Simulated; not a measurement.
**Single-point calculation of HfO2**

System: HfO2 (Fm-3m, 3 atoms in the cell).
Method: DFT, PBEsol, plane waves, PAW, Ueff = 4 eV on O f.

The structure was made by a generator, so it may or may not be a known phase.

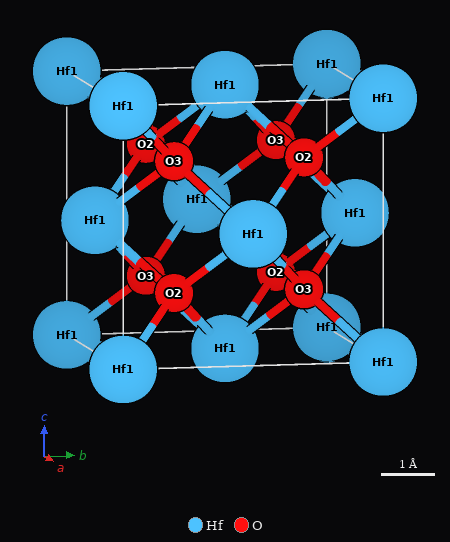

Fig. 1: The structure as given in the input (ball-and-stick view of the cell 4 times as large as that of the calculation, set on its symmetry axes, seen slightly off an axis; atoms are numbered from 1 in the order of the input). An atom can appear more than once, as a periodic image.

### The input
```yaml
crystal:
  lattice:
    - [0.0, 2.5488307096, 2.5488307096]
    - [2.5488307096, 0.0, 2.5488307096]
    - [2.5488307096, 2.5488307096, 0.0]
  atoms:
    - { symbol: Hf, position: [0.0, 0.0, 0.0] }
    - { symbol: O, position: [0.75, 0.75, 0.75] }
    - { symbol: O, position: [0.25, 0.25, 0.25] }
basis:
  ecutwfc: 420
kpoints:
  mp_grid: { grid: [8, 8, 8] }
hamiltonian:
  xc: pbesol
  hubbard: { sites: [{ species: O, l: f, u_eff: 4.0 }] }
scf:
  occupations: { method: gaussian, width: 0.02 }
  max_iter: 100
output:
  forces: true
  eigenvalues: true
  stress: true
```

Machine: 1 thread of Arm Neoverse N1, 60 GiB of memory available, shared host.

Command:
```bash
dft run input.yaml --threads 1 --pin off --max-ram 2560MiB --backend cpu --events-out ev --progress --plain --runs-dir out
```

### What the program printed
```
Error: inconsistent input (hamiltonian.hubbard.sites[].l, hamiltonian.hubbard.sites[].shell): the file of O doesn't list 4f, and it can't be added: PBE doesn't bind the shell 4f of the free atom, whose level lies at +1.15 eV. Type an atom or ion with it (hamiltonian.pseudopotentials.projection_atoms), take another file or name another shell
```

### Outcome

```csv
quantity,value
outcome,refused by the program
space group (tolerance 0.01 Å),Fm-3m (225)
```

### What went wrong

This input holds a deliberate fault: a U on a shell that isn't there (`hamiltonian.hubbard`). The program refused the input: “inconsistent input (hamiltonian.hubbard.sites[].l, hamiltonian.hubbard.sites[].shell): the file of O doesn't list 4f, and it can't be added: PBE doesn't bind the shell 4f of the free atom, whose level lies at +1.15 eV …”

The run behind this (3 atoms in its input) lasted 0.39 s of wall time on one thread of Arm Neoverse N1. The machine was shared, and the program was a development build.
